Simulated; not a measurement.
# 1T-ZrS₂ bilayer: electron bands

1T-ZrS₂ bilayer, a = 3.598 Å in the plane. The bands below were calculated with the PBEsol functional (a plane-wave cutoff of 420 eV and 18 × 18 × 1 k-points). Zero is the top of the valence band.

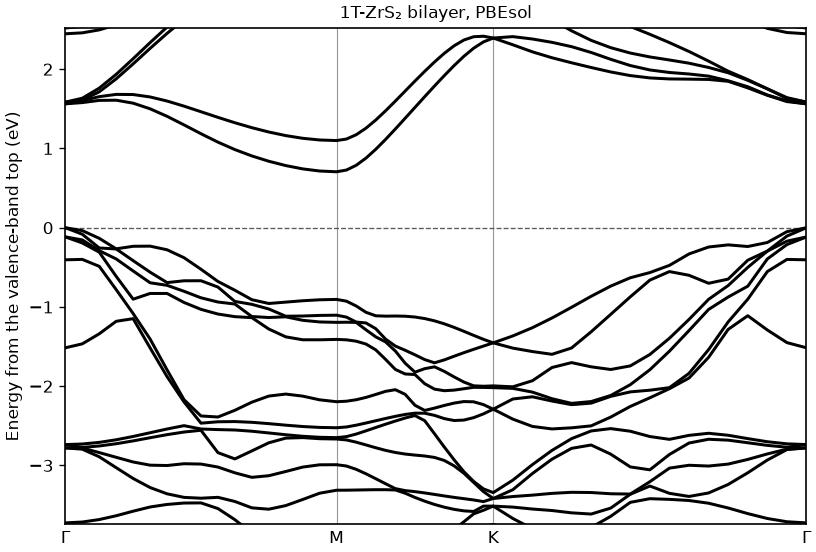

On the lines shown, the highest filled state is at Γ, the lowest empty one at M. The gap between them is 0.71 eV and indirect; the smallest vertical gap is 1.56 eV, at Γ. Gaps from PBEsol tend to fall short of measured ones, often by a third or more.

Measured cost: 49 s on 4 threads of Arm Neoverse N1, shared host (SCF, bands and DOS, PBEsol-D3(BJ), ZrS2, 6 atoms, k-mesh 18×18×1, cutoff 420 eV).
